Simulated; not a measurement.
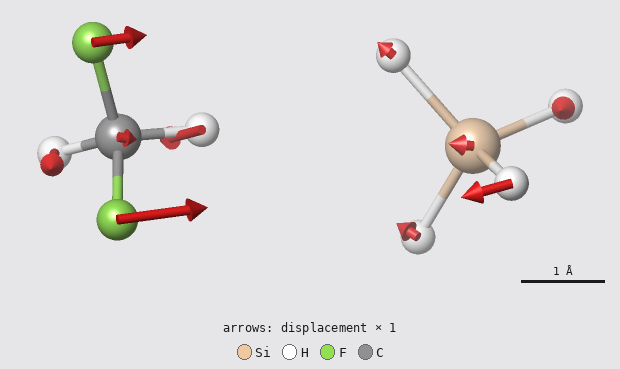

A relaxation of CH6F2Si (coarse preliminary run). The starting structure is drawn; red arrows show the displacements, at their true length. The two geometries are superimposed by the best rigid fit.

Style: ball-and-stick. Shown at a tilt.

Method: RKS PBE-D4/def2-SVP. Set-up: force threshold 0.03 eV/Å; at most 250 steps.

Question: What happened in the run?

Answer: The energy falls by 19.4 kJ/mol in 14 geometry steps. Largest force component: 0.8 eV/Å at the start, 0.013 eV/Å at the end. An F atom moves most after the best rigid fit: 1.15 Å. By element the largest moves are F 1.15 Å, H 0.92 Å, Si 0.32 Å, C 0.25 Å. Among the contacts that change: H–Si 1.458 → 1.500 Å, C–F 1.344 → 1.366 Å, C–H 1.099 → 1.115 Å.

Limits of the set-up: the start holds two separate molecules, 2.5 Å apart at their closest, whose relative position is a soft coordinate.

Time and hardware: the run behind this (10 atoms in its input) needed 8.5 s on 4 threads of Intel Xeon Platinum 8581C. Command: `dft run in.yaml --threads 4 --pin off --events-out ev --progress --plain --max-ram 9574MiB`. The host was shared with other jobs. The program was a development build.
